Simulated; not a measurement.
# Au: one candidate structure, part 2 of 2

Aim: relax Au from this start, Ga type (C2/c, No. 15), and see where it ends.

DFT PBE, scalar-relativistic, plane waves, PAW. The steps go on from the part before.

### Step 4. Full relaxation

Input file input.yaml:

```yaml
crystal:
  lattice:
    - [1.3885336442, -4.4210579764, 0.0]
    - [1.3885336442, 4.4210579764, 0.0]
    - [-0.0780417531, 0.0, 3.0684451501]
  atoms:
    - { symbol: Au, position: [0.8673694407, 0.1326305593, 0.25] }
    - { symbol: Au, position: [0.1326305593, 0.8673694407, 0.75] }
basis:
  ecutwfc: 420
kpoints:
  mp_grid: { grid: [20, 20, 18] }
hamiltonian:
  xc: pbe
scf:
  occupations: { method: gaussian, width: 0.1 }
output:
  forces: true
  stress: true
  eigenvalues: true
relax:
  adjacent_minimum: "off"
  f_tol: 0.01
  max_steps: 80
  cell: { stress_tol: 0.05 }
```

Output:

```text
Warning: RAYON_NUM_THREADS=1 ignored (pool sized by the plan → 1); use --threads N
[... 8 set-up lines as earlier in the session ...]
Crystal: 2 atoms, lattice volume = 37.673 Å³
Basis set: ecut = 420 eV, 733 PW (Γ), exchange–correlation on 64×64×48 points (8 copies of the dense FFT grid, shifted against one another)
Bands: 23, of which v1, the nominal top of the filled ones, is band 19 counted from 1 (18 counted from 0)
[... 1 set-up line as earlier in the session ...]
Space group: C2/c (ITA 15), of the structure as read, at distance tolerance 3.4e-5 Å
k-points: 1902 of 7200
[... 6 set-up lines as earlier in the session ...]
SCF iter   1: F=—  HF=-26298.508728 eV  |F-HF|=—  |Δ(HF+E_count)|=         —  Δρ=2.07e-3  dr2=6.41e-4  ethr=1.77e-3  ⟨swp⟩=4.8  Hψ=164724  notcnv=0
preconditioner: auto → Kerker (q_TF=auto, 2.732 Å⁻¹)  [metal: Δε(μ)=0.006 eV  Ē_g=10.225 eV  σ=0.100 eV  W_gap=0.03  n_scr=12 (ndim 8)  ℏωp=28.4 eV  f_vac=0.000  D(μ)=0.55/eV (n_scr^D=2)]
SCF iter   2: F=—  HF=-26298.510235 eV  |F-HF|=—  |Δ(HF+E_count)|=   1.51e-3  Δρ=1.25e-3  dr2=2.55e-4  ethr=1.69e-6  ⟨swp⟩=3.1  Hψ=107665  notcnv=0
SCF iter   3: F=—  HF=-26298.510452 eV  |F-HF|=—  |Δ(HF+E_count)|=   2.17e-4  Δρ=1.44e-4  dr2=4.37e-6  ethr=6.70e-7  ⟨swp⟩=2.0  Hψ=64260  notcnv=0
SCF iter   4: F=—  HF=-26298.510453 eV  |F-HF|=—  |Δ(HF+E_count)|=   5.74e-7  Δρ=3.43e-5  dr2=4.83e-7  ethr=1.15e-8  ⟨swp⟩=2.5  Hψ=74286  notcnv=0
iter 5 did not close the SCF: its close was put off for the readings that it lacked (scf_convergence_deferred on its scf_iter line)
SCF iter   5: F=-26298.510453 eV  HF=-26298.510453 eV  |F-HF|=3.50e-9  |Δ(HF+E_count)|=   7.65e-8  Δρ=9.58e-6  dr2=3.41e-8  ethr=1.27e-9  ⟨swp⟩=2.4  Hψ=60970  notcnv=0
SCF iter   6: F=-26298.510453 eV  HF=-26298.510453 eV  |F-HF|=1.09e-11  |Δ(HF+E_count)|=   7.62e-9  Δρ=2.31e-6  dr2=2.03e-9  ethr=8.99e-11  ⟨swp⟩=2.5  Hψ=147116  notcnv=0
SCF 1 converged in 6 iterations: F = -26298.510453 eV  dr2 = 2.03e-9
relax step   1: F+E_penalty+E_count = -26298.51045288 eV  Δ(F+E_penalty+E_count) = +0.000e0 eV  max|allowed force component| = 2.611e-2 eV/Å  Δτ_max = 0.0000 Å  P = +0.465 GPa  Ω = 37.673 Å³  (6 SCF iters, dr2 threshold 1.00e-7 eV, accepted)
Crystal: 2 atoms, lattice volume = 37.626 Å³
Basis set: ecut = 420 eV, 731 PW (Γ), exchange–correlation on 64×64×48 points (8 copies of the dense FFT grid, shifted against one another)
[... 2 set-up lines as earlier in the session ...]
iter 1 solved again at ethr=5.31e-6 eV; its pass at ethr=3.10e-3 eV (dr2=2.02e-3 eV) is discarded
SCF iter   1: F=—  HF=-26298.536805 eV  |F-HF|=—  |Δ(HF+E_count)|=         —  Δρ=3.38e-3  dr2=1.45e-3  ethr=5.31e-6  ⟨swp⟩=2.8  Hψ=258744  notcnv=0
preconditioner: auto → Kerker (q_TF=auto, 2.733 Å⁻¹)  [metal: Δε(μ)=0.002 eV  Ē_g=10.215 eV  σ=0.100 eV  W_gap=0.01  n_scr=12 (ndim 8)  ℏωp=28.4 eV  f_vac=0.000  D(μ)=0.64/eV (n_scr^D=2)]
SCF iter   2: F=—  HF=-26298.536733 eV  |F-HF|=—  |Δ(HF+E_count)|=   7.24e-5  Δρ=1.92e-3  dr2=4.86e-4  ethr=3.80e-6  ⟨swp⟩=1.0  Hψ=43746  notcnv=0
SCF iter   3: F=—  HF=-26298.536734 eV  |F-HF|=—  |Δ(HF+E_count)|=   1.47e-6  Δρ=1.48e-4  dr2=5.02e-6  ethr=1.28e-6  ⟨swp⟩=2.7  Hψ=75854  notcnv=0
SCF iter   4: F=—  HF=-26298.536734 eV  |F-HF|=—  |Δ(HF+E_count)|=   9.37e-7  Δρ=3.31e-5  dr2=5.13e-7  ethr=1.32e-8  ⟨swp⟩=2.5  Hψ=64627  notcnv=0
SCF iter   5: F=-26298.536734 eV  HF=-26298.536734 eV  |F-HF|=1.61e-8  |Δ(HF+E_count)|=   5.79e-8  Δρ=1.12e-5  dr2=5.81e-8  ethr=5.26e-10  ⟨swp⟩=5.0  Hψ=173198  notcnv=0
SCF 2 converged in 5 iterations: F = -26298.536734 eV  dr2 = 5.81e-8
relax step   2: F+E_penalty+E_count = -26298.53673356 eV  Δ(F+E_penalty+E_count) = -2.628e-2 eV  max|allowed force component| = 2.984e-2 eV/Å  Δτ_max = 0.0056 Å  P = -0.006 GPa  Ω = 37.626 Å³  energy of the carried Pulay correction = +1.577e-5 eV  (5 SCF iters, dr2 threshold 2.00e-7 eV, accepted)
Crystal: 2 atoms, lattice volume = 37.088 Å³
Basis set: ecut = 420 eV, 735 PW (Γ), exchange–correlation on 64×64×48 points (8 copies of the dense FFT grid, shifted against one another)
iter 1 solved again at ethr=1.29e-5 eV; its pass at ethr=3.10e-3 eV (dr2=4.89e-3 eV) is discarded
SCF iter   1: F=—  HF=-26298.546292 eV  |F-HF|=—  |Δ(HF+E_count)|=         —  Δρ=5.73e-3  dr2=4.42e-3  ethr=1.29e-5  ⟨swp⟩=1.5  Hψ=247032  notcnv=0
preconditioner: auto → Kerker (q_TF=auto, 2.739 Å⁻¹)  [metal: Δε(μ)=0.004 eV  Ē_g=10.300 eV  σ=0.100 eV  W_gap=0.02  n_scr=14 (ndim 8)  ℏωp=28.6 eV  f_vac=0.000  D(μ)=0.59/eV (n_scr^D=2)]
SCF iter   2: F=—  HF=-26298.545716 eV  |F-HF|=—  |Δ(HF+E_count)|=   5.76e-4  Δρ=3.18e-3  dr2=1.38e-3  ethr=1.16e-5  ⟨swp⟩=1.0  Hψ=43746  notcnv=0
SCF iter   3: F=—  HF=-26298.545512 eV  |F-HF|=—  |Δ(HF+E_count)|=   2.05e-4  Δρ=2.46e-4  dr2=1.35e-5  ethr=3.64e-6  ⟨swp⟩=2.6  Hψ=72781  notcnv=0
SCF iter   4: F=—  HF=-26298.545519 eV  |F-HF|=—  |Δ(HF+E_count)|=   7.55e-6  Δρ=8.45e-5  dr2=1.48e-6  ethr=3.55e-8  ⟨swp⟩=2.3  Hψ=64414  notcnv=0
SCF iter   5: F=-26298.545520 eV  HF=-26298.545520 eV  |F-HF|=1.61e-8  |Δ(HF+E_count)|=   5.91e-7  Δρ=1.48e-5  dr2=6.48e-8  ethr=5.26e-10  ⟨swp⟩=5.3  Hψ=177703  notcnv=0
SCF 3 converged in 5 iterations: F = -26298.545520 eV  dr2 = 6.48e-8
relax step   3: F+E_penalty+E_count = -26298.54551967 eV  Δ(F+E_penalty+E_count) = -8.786e-3 eV  max|allowed force component| = 1.690e-1 eV/Å  Δτ_max = 0.0187 Å  P = +1.659 GPa  Ω = 37.088 Å³  energy of the carried Pulay correction = +1.966e-4 eV  (5 SCF iters, dr2 threshold 2.00e-7 eV, accepted)
Crystal: 2 atoms, lattice volume = 38.292 Å³
Basis set: ecut = 420 eV, 755 PW (Γ), exchange–correlation on 64×64×48 points (8 copies of the dense FFT grid, shifted against one another)
iter 1 solved again at ethr=7.23e-6 eV; its pass at ethr=3.10e-3 eV (dr2=2.75e-3 eV) is discarded
SCF iter   1: F=—  HF=-26298.538943 eV  |F-HF|=—  |Δ(HF+E_count)|=         —  Δρ=3.52e-3  dr2=3.05e-3  ethr=7.23e-6  ⟨swp⟩=1.9  Hψ=238758  notcnv=0
preconditioner: auto → Kerker (q_TF=auto, 2.725 Å⁻¹)  [metal: Δε(μ)=0.001 eV  Ē_g=10.075 eV  σ=0.100 eV  W_gap=0.00  n_scr=14 (ndim 8)  ℏωp=28.1 eV  f_vac=0.000  D(μ)=0.56/eV (n_scr^D=2)]
SCF iter   2: F=—  HF=-26298.538483 eV  |F-HF|=—  |Δ(HF+E_count)|=   4.60e-4  Δρ=1.92e-3  dr2=7.92e-4  ethr=7.23e-6  ⟨swp⟩=1.3  Hψ=50064  notcnv=0
SCF iter   3: F=—  HF=-26298.538402 eV  |F-HF|=—  |Δ(HF+E_count)|=   8.10e-5  Δρ=3.11e-4  dr2=2.44e-5  ethr=2.08e-6  ⟨swp⟩=2.7  Hψ=64473  notcnv=0
SCF iter   4: F=—  HF=-26298.538422 eV  |F-HF|=—  |Δ(HF+E_count)|=   1.99e-5  Δρ=7.85e-5  dr2=3.61e-6  ethr=6.43e-8  ⟨swp⟩=2.1  Hψ=67749  notcnv=0
SCF iter   5: F=—  HF=-26298.538422 eV  |F-HF|=—  |Δ(HF+E_count)|=   3.53e-7  Δρ=2.23e-5  dr2=3.11e-7  ethr=9.49e-9  ⟨swp⟩=2.2  Hψ=61915  notcnv=0
SCF iter   6: F=-26298.538422 eV  HF=-26298.538422 eV  |F-HF|=2.07e-9  |Δ(HF+E_count)|=   3.75e-9  Δρ=6.37e-6  dr2=1.78e-8  ethr=5.26e-10  ⟨swp⟩=4.1  Hψ=145651  notcnv=0
SCF 4 converged in 6 iterations: F = -26298.538422 eV  dr2 = 1.78e-8
relax step   4: F+E_penalty+E_count = -26298.53842219 eV  Δ(F+E_penalty+E_count) = +7.097e-3 eV  max|allowed force component| = 2.708e-1 eV/Å  Δτ_max = 0.0309 Å  P = -2.274 GPa  Ω = 38.292 Å³  energy of the carried Pulay correction = -2.044e-4 eV  (6 SCF iters, dr2 threshold 2.00e-7 eV, rejected (line search))
Crystal: 2 atoms, lattice volume = 37.418 Å³
Basis set: ecut = 420 eV, 747 PW (Γ), exchange–correlation on 64×64×48 points (8 copies of the dense FFT grid, shifted against one another)
iter 1 solved again at ethr=5.35e-6 eV; its pass at ethr=3.10e-3 eV (dr2=2.03e-3 eV) is discarded
SCF iter   1: F=—  HF=-26298.552154 eV  |F-HF|=—  |Δ(HF+E_count)|=         —  Δρ=2.51e-3  dr2=1.58e-3  ethr=5.35e-6  ⟨swp⟩=1.8  Hψ=225747  notcnv=0
preconditioner: auto → Kerker (q_TF=auto, 2.735 Å⁻¹)  [metal: Δε(μ)=0.004 eV  Ē_g=10.227 eV  σ=0.100 eV  W_gap=0.02  n_scr=14 (ndim 8)  ℏωp=28.5 eV  f_vac=0.000  D(μ)=0.61/eV (n_scr^D=2)]
SCF iter   2: F=—  HF=-26298.551880 eV  |F-HF|=—  |Δ(HF+E_count)|=   2.74e-4  Δρ=1.35e-3  dr2=3.96e-4  ethr=4.15e-6  ⟨swp⟩=1.1  Hψ=44936  notcnv=0
SCF iter   3: F=—  HF=-26298.551820 eV  |F-HF|=—  |Δ(HF+E_count)|=   5.98e-5  Δρ=2.30e-4  dr2=1.31e-5  ethr=1.04e-6  ⟨swp⟩=2.8  Hψ=65570  notcnv=0
SCF iter   4: F=—  HF=-26298.551832 eV  |F-HF|=—  |Δ(HF+E_count)|=   1.15e-5  Δρ=5.70e-5  dr2=1.81e-6  ethr=3.46e-8  ⟨swp⟩=2.1  Hψ=79876  notcnv=0
SCF iter   5: F=—  HF=-26298.551832 eV  |F-HF|=—  |Δ(HF+E_count)|=   8.42e-8  Δρ=1.65e-5  dr2=1.60e-7  ethr=4.77e-9  ⟨swp⟩=2.2  Hψ=61723  notcnv=0
SCF iter   6: F=—  HF=-26298.551832 eV  |F-HF|=—  |Δ(HF+E_count)|=   4.76e-9  Δρ=4.69e-6  dr2=8.97e-9  ethr=4.20e-10  ⟨swp⟩=2.0  Hψ=63396  notcnv=0
SCF iter   7: F=—  HF=-26298.551832 eV  |F-HF|=—  |Δ(HF+E_count)|=  3.20e-10  Δρ=1.01e-6  dr2=4.08e-10  ethr=2.36e-11  ⟨swp⟩=2.5  Hψ=75832  notcnv=0
SCF iter   8: F=-26298.551832 eV  HF=-26298.551832 eV  |F-HF|=1.82e-11  |Δ(HF+E_count)|=  3.27e-11  Δρ=2.07e-7  dr2=1.52e-11  ethr=1.00e-12  ⟨swp⟩=4.1  Hψ=210374  notcnv=0
SCF 5 converged in 8 iterations: F = -26298.551832 eV  dr2 = 1.52e-11
relax step   5: F+E_penalty+E_count = -26298.55183163 eV  Δ(F+E_penalty+E_count) = -6.312e-3 eV  max|allowed force component| = 1.702e-2 eV/Å  Δτ_max = 0.0092 Å  P = +0.347 GPa  Ω = 37.418 Å³  energy of the carried Pulay correction = +8.530e-5 eV  (8 SCF iters, accepted)
Crystal: 2 atoms, lattice volume = 37.484 Å³
iter 1 solved again at ethr=8.02e-8 eV; its pass at ethr=3.10e-3 eV (dr2=3.05e-5 eV) is discarded
SCF iter   1: F=—  HF=-26298.552488 eV  |F-HF|=—  |Δ(HF+E_count)|=         —  Δρ=5.71e-4  dr2=3.68e-5  ethr=8.02e-8  ⟨swp⟩=2.1  Hψ=251652  notcnv=0
preconditioner: auto → Kerker (q_TF=auto, 2.735 Å⁻¹)  [metal: Δε(μ)=0.002 eV  Ē_g=10.225 eV  σ=0.100 eV  W_gap=0.01  n_scr=14 (ndim 8)  ℏωp=28.4 eV  f_vac=0.000  D(μ)=0.63/eV (n_scr^D=2)]
SCF iter   2: F=—  HF=-26298.552495 eV  |F-HF|=—  |Δ(HF+E_count)|=   7.42e-6  Δρ=3.25e-4  dr2=1.23e-5  ethr=8.02e-8  ⟨swp⟩=1.0  Hψ=43746  notcnv=0
SCF iter   3: F=-26298.552496 eV  HF=-26298.552496 eV  |F-HF|=5.71e-8  |Δ(HF+E_count)|=   9.27e-7  Δρ=2.44e-5  dr2=1.45e-7  ethr=5.26e-10  ⟨swp⟩=3.5  Hψ=208325  notcnv=0
SCF 6 converged in 3 iterations: F = -26298.552496 eV  dr2 = 1.45e-7
relax step   6: F+E_penalty+E_count = -26298.55249638 eV  Δ(F+E_penalty+E_count) = -6.647e-4 eV  max|allowed force component| = 5.797e-4 eV/Å  Δτ_max = 0.0011 Å  P = +0.044 GPa  Ω = 37.484 Å³  energy of the carried Pulay correction = +6.314e-5 eV  (3 SCF iters, dr2 threshold 2.00e-7 eV, accepted)
Crystal: 2 atoms, lattice volume = 37.513 Å³
iter 1 solved again at ethr=3.90e-8 eV; its pass at ethr=3.10e-3 eV (dr2=1.48e-5 eV) is discarded
SCF iter   1: F=—  HF=-26298.552499 eV  |F-HF|=—  |Δ(HF+E_count)|=         —  Δρ=1.15e-4  dr2=2.38e-6  ethr=3.90e-8  ⟨swp⟩=2.7  Hψ=213056  notcnv=0
preconditioner: auto → Kerker (q_TF=auto, 2.734 Å⁻¹)  [metal: Δε(μ)=0.003 eV  Ē_g=10.217 eV  σ=0.100 eV  W_gap=0.02  n_scr=14 (ndim 8)  ℏωp=28.4 eV  f_vac=0.000  D(μ)=0.63/eV (n_scr^D=2)]
SCF iter   2: F=—  HF=-26298.552507 eV  |F-HF|=—  |Δ(HF+E_count)|=   7.76e-6  Δρ=6.37e-5  dr2=6.71e-7  ethr=6.26e-9  ⟨swp⟩=2.1  Hψ=57533  notcnv=0
SCF iter   3: F=-26298.552507 eV  HF=-26298.552507 eV  |F-HF|=4.69e-10  |Δ(HF+E_count)|=   1.08e-7  Δρ=7.56e-6  dr2=1.62e-8  ethr=8.84e-11  ⟨swp⟩=3.1  Hψ=188570  notcnv=0
SCF 7 converged in 3 iterations: F = -26298.552507 eV  dr2 = 1.62e-8
relax step   7: F+E_penalty+E_count = -26298.55250666 eV  Δ(F+E_penalty+E_count) = -1.028e-5 eV  max|allowed force component| = 1.625e-3 eV/Å  Δτ_max = 0.0001 Å  P = -0.046 GPa  Ω = 37.513 Å³  energy of the carried Pulay correction = +5.347e-5 eV  (3 SCF iters, dr2 threshold 3.36e-8 eV, accepted)
Crystal: 2 atoms, lattice volume = 37.500 Å³
iter 1 solved again at ethr=8.85e-10 eV; its pass at ethr=3.10e-3 eV (dr2=3.36e-7 eV) is discarded
SCF iter   1: F=—  HF=-26298.552505 eV  |F-HF|=—  |Δ(HF+E_count)|=         —  Δρ=2.46e-5  dr2=2.07e-7  ethr=8.85e-10  ⟨swp⟩=2.2  Hψ=211784  notcnv=0
preconditioner: auto → Kerker (q_TF=auto, 2.734 Å⁻¹)  [metal: Δε(μ)=0.004 eV  Ē_g=10.219 eV  σ=0.100 eV  W_gap=0.02  n_scr=14 (ndim 8)  ℏωp=28.4 eV  f_vac=0.000  D(μ)=0.63/eV (n_scr^D=2)]
SCF iter   2: F=—  HF=-26298.552513 eV  |F-HF|=—  |Δ(HF+E_count)|=   8.07e-6  Δρ=1.19e-5  dr2=4.29e-8  ethr=5.45e-10  ⟨swp⟩=2.2  Hψ=64215  notcnv=0
SCF iter   3: F=-26298.552513 eV  HF=-26298.552513 eV  |F-HF|=1.46e-11  |Δ(HF+E_count)|=   1.07e-8  Δρ=2.62e-6  dr2=1.57e-9  ethr=2.32e-11  ⟨swp⟩=3.0  Hψ=160641  notcnv=0
SCF 8 converged in 3 iterations: F = -26298.552513 eV  dr2 = 1.57e-9
relax step   8: F+E_penalty+E_count = -26298.55251338 eV  Δ(F+E_penalty+E_count) = -6.721e-6 eV  max|allowed force component| = 1.752e-5 eV/Å  Δτ_max = 0.0001 Å  P = -0.001 GPa  Ω = 37.500 Å³  energy of the carried Pulay correction = +5.792e-5 eV  (3 SCF iters, dr2 threshold 8.81e-9 eV, accepted)
Basis set: ecut = 420 eV, 747 PW (Γ), exchange–correlation on 72×72×40 points (8 copies of the dense FFT grid, shifted against one another)
[... 1 set-up line as earlier in the session ...]
iter 1 solved again at ethr=1.07e-8 eV; its pass at ethr=3.10e-3 eV (dr2=4.05e-6 eV) is discarded
SCF iter   1: F=—  HF=-26298.552022 eV  |F-HF|=—  |Δ(HF+E_count)|=         —  Δρ=5.32e-4  dr2=3.54e-6  ethr=1.07e-8  ⟨swp⟩=3.2  Hψ=284664  notcnv=0
SCF iter   2: F=—  HF=-26298.552364 eV  |F-HF|=—  |Δ(HF+E_count)|=   3.43e-4  Δρ=2.71e-4  dr2=9.18e-7  ethr=9.31e-9  ⟨swp⟩=1.0  Hψ=43755  notcnv=0
SCF iter   3: F=—  HF=-26298.552484 eV  |F-HF|=—  |Δ(HF+E_count)|=   1.19e-4  Δρ=5.01e-6  dr2=3.36e-9  ethr=2.41e-9  ⟨swp⟩=2.5  Hψ=69308  notcnv=0
SCF iter   4: F=—  HF=-26298.552484 eV  |F-HF|=—  |Δ(HF+E_count)|=   4.86e-9  Δρ=1.68e-6  dr2=3.80e-10  ethr=8.84e-12  ⟨swp⟩=2.2  Hψ=74962  notcnv=0
SCF iter   5: F=—  HF=-26298.552484 eV  |F-HF|=—  |Δ(HF+E_count)|=  4.91e-10  Δρ=5.66e-7  dr2=6.95e-11  ethr=1.00e-12  ⟨swp⟩=2.2  Hψ=77799  notcnv=0
SCF iter   6: F=-26298.552484 eV  HF=-26298.552484 eV  |F-HF|=3.64e-12  |Δ(HF+E_count)|=  5.46e-11  Δρ=2.00e-7  dr2=1.96e-11  ethr=1.00e-12  ⟨swp⟩=5.0  Hψ=180954  notcnv=0
SCF 9 converged in 6 iterations: F = -26298.552484 eV  dr2 = 1.96e-11
relax step   9: F+E_penalty+E_count = -26298.55248380 eV  Δ(F+E_penalty+E_count) = +2.957e-5 eV  max|allowed force component| = 5.353e-5 eV/Å  Δτ_max = 0.0000 Å  P = -0.007 GPa  Ω = 37.500 Å³  stress off target by 1.13e-2 GPa  SCF on the basis re-selected at this cell (its energy is not comparable with the rows above)  (6 SCF iters)
basis re-selected at this cell: Δ(F+E_penalty+E_count) = +2.957e-5 eV, ΔP = -0.006 GPa vs the last step (what re-selecting the basis moved, of the pressure what is left beyond the Pulay correction that the steps carried, after the strain that the cell walked since its last selection, with what the two solves' SCF thresholds leave and, on support functions, any second-order correction that the steps lacked; it is no measure of the basis error at this ecutwfc). The dense FFT grid was sized anew with the basis: this SCF ran on 36×36×20 points, the steps before it on 32×32×24, so part of this shift can come from that change (see relax.cell in the input reference). This SCF's stress stands 1.13e-2 GPa from its target on what of the cell is left free (relax.cell.stress_tol is 5.00e-2 GPa) and its largest allowed force component is 5.35e-5 eV/Å (relax.f_tol is 1.00e-2 eV/Å): within both
SCF converged after 6 iterations
Free energy (F): -26298.552484 eV
Harris-Foulkes:  -26298.552484 eV  (|F-HF|=3.64e-12)
Internal energy: -26298.549352 eV  (E = F + TS)
E sigma→0 (E₀):  -26298.550918 eV
Entropy (-TS):   -0.003132 eV (-1.566 meV/atom)
Fermi energy:    18.050375 eV
--- Per-component energies (eV) ---
  E_band       = -497.792356
  E_kinetic    = 1208.325439
  E_local      = -3772.802319  (includes V_loc(G=0)·N_el)
  E_nonlocal   = 148.337956
  E_hartree    = 1595.491836
  E_xc         = -455.272740
  E_vxc        = -549.423164  (∫ρ·V_xc dr)
  E_paw        = -19413.402037  (= ΣΔE_a)
  E_vpaw       = -723.217054  (= ΣTr[D̂ρ^β])
  E_aug_tail   = 0.002873  (compensation charges beyond the density's cutoff)
  E_ewald      = -5609.230361
  E_smearing   = -0.003132  (= −TS)
  E_closure    = 0.000000  (closes the sum)
  Σ components = -26298.552484   (vs F -26298.552484, Δ=0.00e0)
--- Forces (eV/Å), atoms counted from 1 ---
  atom   1  Au     0.00000000     0.00005353     0.00000000
  atom   2  Au    -0.00000000    -0.00005353    -0.00000000
  max |Σ_I F_I| component: 0.00e0 eV/Å
--- Stress (GPa, compression-positive) ---
       -0.009159      -0.000000       0.000613
       -0.000000      -0.001141       0.000000
        0.000613       0.000000      -0.011106
  P = ⅓ Tr σ = -0.0071 GPa (-0.071 kbar)
--- Band table (eV; the first three rows and the last of 1902) ---
  k-point 0: bands = ["-87.0763", "-87.0663", "-38.6174", "-38.4996", "-38.4472", "-38.4406", "-38.4362", "-38.4247", "9.1695", "11.5905", "12.2360", "12.7426", "13.9192", "14.1981", "15.0058", "15.4663", "15.8668", "16.0715", "16.5845", "18.1717", "21.4725", "29.4254", "32.7949"]
  k-point 1: bands = ["-87.0761", "-87.0662", "-38.6157", "-38.5032", "-38.4517", "-38.4402", "-38.4372", "-38.4245", "9.2439", "11.6620", "12.2485", "12.7631", "13.8908", "14.2330", "14.9947", "15.4183", "15.8848", "16.0543", "16.2831", "18.5427", "21.4548", "28.9762", "32.9035"]
  k-point 2: bands = ["-87.0754", "-87.0660", "-38.6106", "-38.5136", "-38.4644", "-38.4404", "-38.4388", "-38.4240", "9.4627", "11.8649", "12.2886", "12.8189", "13.8123", "14.3398", "14.9582", "15.2950", "15.7347", "15.9228", "16.0112", "19.3032", "21.4047", "27.9110", "33.2180"]
  k-point 1901: bands = ["-87.0665", "-87.0665", "-38.6382", "-38.6382", "-38.4828", "-38.4828", "-38.4225", "-38.4225", "11.5428", "11.5428", "12.9547", "12.9547", "14.7467", "14.7467", "15.5197", "15.5197", "16.4538", "16.4538", "17.6270", "17.6270", "20.9194", "20.9194", "31.2235"]
--- Relaxed structure (8 steps of the walk, 7 accepted, 1 SCFs on fresh bases) ---
  F+E_penalty+E_count = -26298.55248380 eV   max|allowed force component| = 5.353e-5 eV/Å   (the final SCF, on the basis selected at the relaxed cell)
  cell:  # Å, volume = 37.4996 Å³
    - [1.4132967387487596, -4.650318476859331, 0.010706386496468117]
    - [1.4132967387487596, 4.650318476859331, 0.010706386496468117]
    - [-0.05577408638657901, 0.0, 2.8524399204095836]
  atoms:
    - { symbol: Au, position: [0.8676952807269237, 0.13230471927307647, 0.24999999999999997] }
    - { symbol: Au, position: [0.1323047192730764, 0.8676952807269237, 0.75] }
```

Run time: 5.5 min. Hardware: 1 thread of an x86-64 CPU, shared host; peak memory 1.6 GiB.

Step by step:

```
step  E - E(step 1) (eV/cell)  largest force component (eV/Å)  pressure (GPa)  volume (Å³)
   1                   0.0000                          0.0261            0.47        37.67
   2                  -0.0263                          0.0298           -0.01        37.63
   3                  -0.0351                          0.1690            1.66        37.09
   4                  -0.0280                          0.2708           -2.27        38.29
   5                  -0.0414                          0.0170            0.35        37.42
   6                  -0.0420                          0.0006            0.04        37.48
   7                  -0.0421                          0.0016           -0.05        37.51
   8                  -0.0421                          0.0000            0.00        37.50
   9                  -0.0420                          0.0001           -0.01        37.50
```

Step 1 is the start. Step 9 repeats the geometry before it on a plane-wave basis chosen anew for that cell, so its energy need not be comparable with the rows above. The walk judges its steps with a correction for the finite basis (Pulay term) that this column leaves out, so accepted steps can climb here and lower ones be refused.

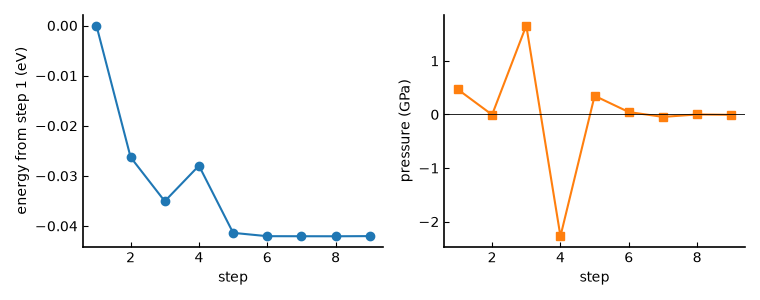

Energy and pressure along the relaxation.

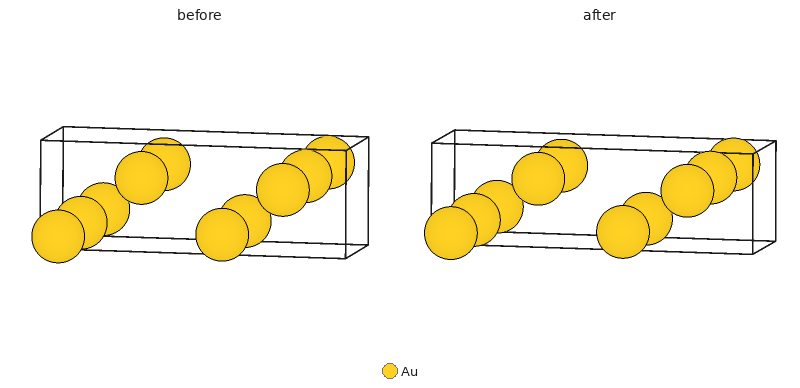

Before and after, at one scale.

Lengths and angles in the start's conventional setting:

|  | before | after | change |
| --- | --- | --- | --- |
| a (Å) | 2.777 | 2.827 | +1.8 % |
| b (Å) | 8.842 | 9.301 | +5.2 % |
| c (Å) | 3.069 | 2.853 | -7.1 % |
| β (°) | 91.46 | 90.69 | -0.8 % |
| volume (Å³/atom) | 18.84 | 18.75 | -0.5 % |
| shortest distance (Å) | 2.777 | 2.827 | +1.8 % |
| space group (0.01 Å) | C2/c | C2/c | same |

The run keeps the 4 symmetry operations of the start, so it could not have lowered the symmetry.

### Step 5. Results

This closing draws on all 2 parts. Changes of volume or cell count from the first structure of part 1.

| quantity | value |
| --- | --- |
| cell (conventional) | a = 2.827 Å, b = 9.301 Å, c = 2.853 Å, α = 90.00°, β = 90.69°, γ = 90.00° |
| space group | C2/c (No. 15) |
| volume | 18.75 Å³/atom |
| gap on the mesh | none (metal) |

**Reading.** The space group stayed C2/c, and from the first guess the volume went from 18.66 to 18.75 Å³/atom. Spin-orbit coupling is left out for Au.
